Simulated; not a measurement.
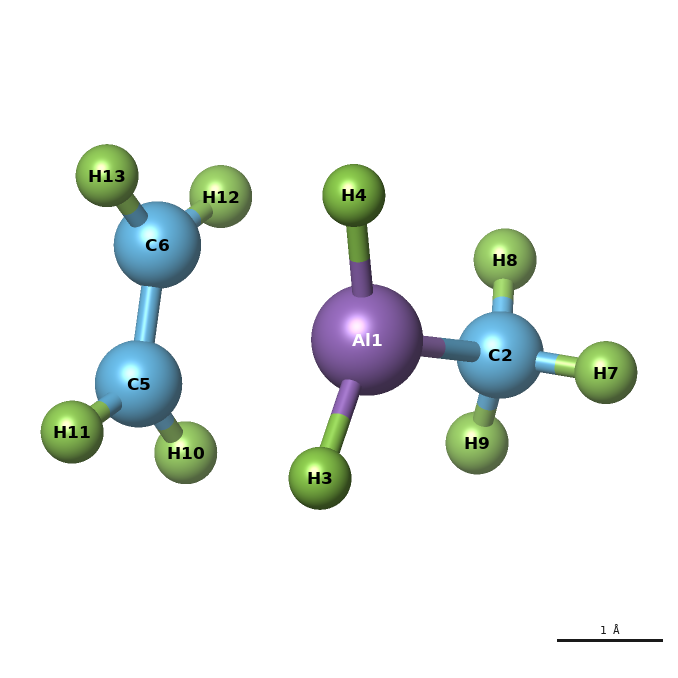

Numbered structure. The computed structure is the end point of a PBE0-D4/def2-TZVP optimisation.

Estimate the angles C2–Al1–H3, C2–Al1–H4, Al1–C2–H7, Al1–C2–H8, Al1–C2–H9, C6–C5–H10, C6–C5–H11, C5–C6–H12, C5–C6–H13.

```json
{"angle": "C2–Al1–H3", "degrees": "119.3"}
{"angle": "C2–Al1–H4", "degrees": "119.6"}
{"angle": "Al1–C2–H7", "degrees": "109.7"}
{"angle": "Al1–C2–H8", "degrees": "112.9"}
{"angle": "Al1–C2–H9", "degrees": "112.9"}
{"angle": "C6–C5–H10", "degrees": "121.5"}
{"angle": "C6–C5–H11", "degrees": "121.7"}
{"angle": "C5–C6–H12", "degrees": "121.5"}
{"angle": "C5–C6–H13", "degrees": "121.6"}
```

A run of the PBE0-D4/def2-TZVP calculation behind this (13 atoms in its input) took 2.4 min on 4 threads of Arm Neoverse V2. The host was shared, and the program was a development build.
